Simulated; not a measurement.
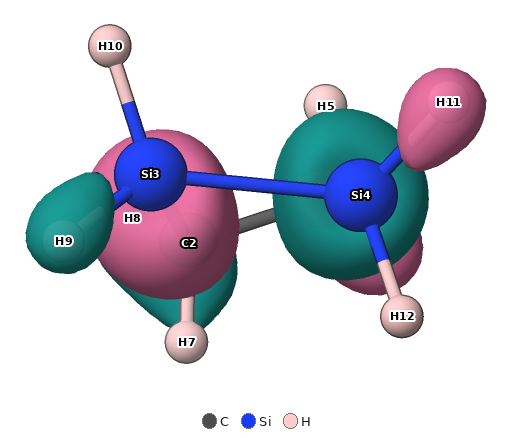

The picture shows: C₂H₈Si₂. The HOMO−1 at ±0.15 Å⁻³ᐟ² (teal and pink are the two phases), seen from one side.

Geometry: PBE0-D4/def2-TZVP.

Method: RKS PBE0-D4/def2-TZVPP.

| atom | x (Å) | y (Å) | z (Å) |
| --- | --- | --- | --- |
| C | -0.8859 | 0.4734 | -0.6275 |
| C | -0.1700 | 0.9782 | 0.6545 |
| Si | 1.3558 | -0.1648 | 0.5949 |
| Si | -0.2578 | -1.3274 | -0.6113 |
| H | -0.4709 | 0.9720 | -1.5093 |
| H | -1.9654 | 0.6393 | -0.6365 |
| H | -0.7583 | 0.7165 | 1.5399 |
| H | -0.0011 | 2.0569 | 0.6820 |
| H | 1.9543 | -0.6008 | 1.8863 |
| H | 2.4349 | 0.4063 | -0.2596 |
| H | -0.0423 | -2.0054 | -1.9190 |
| H | -1.1165 | -2.1991 | 0.2395 |

Describe this orbital and give its energy.

Answer. Its weight (Hirshfeld) is mainly on C1 (about 20 %), C2 (about 20 %), Si3 (about 15 %) and Si4 (about 15 %). Its energy is −7.97 eV.

Cost: the PBE0-D4/def2-TZVPP single point behind this (12 atoms in its input) took 3 s on 4 threads of AMD EPYC 7R13. Launch command: `dft run in.yaml --threads 4 --pin off --events-out ev --progress --plain --max-ram 10444MiB`. The host was shared with other jobs. The program was a development build.
